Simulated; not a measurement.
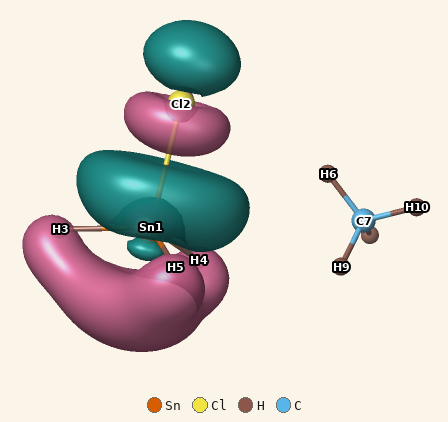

The picture shows: ClH3Sn···CH4. The LUMO at ±0.1 Å⁻³ᐟ² (teal and pink are the two phases), seen at a tilt.

Core potentials replace the inner electrons of Sn.

Level of theory: RKS r2SCAN/def2-SVP.

```xyz
10

Sn   -0.6290    0.1799   -1.8952
Cl    1.6850   -0.3235   -1.9177
H    -1.1192    0.1399   -3.5312
H    -1.3745   -1.0361   -0.9590
H    -0.7711    1.7358   -1.2089
H     1.1256   -0.2087    1.0436
C     0.4415   -0.1395    1.9002
H    -0.0892   -1.0929    2.0248
H    -0.2867    0.6665    1.7341
H     1.0174    0.0784    2.8094
```

> What is the character of this orbital?

By Hirshfeld shares it lies mainly on Sn1 (about 55 %) and Cl2 (about 25 %). Its energy is −1.35 eV.

Cost: the r2SCAN/def2-SVP relaxation behind this (10 atoms in its input) took 42 s (wall time) on 2 threads of Arm Neoverse N1, with a peak memory of 0.15 GiB. The host was shared, so the time is rough. The program was a development build.
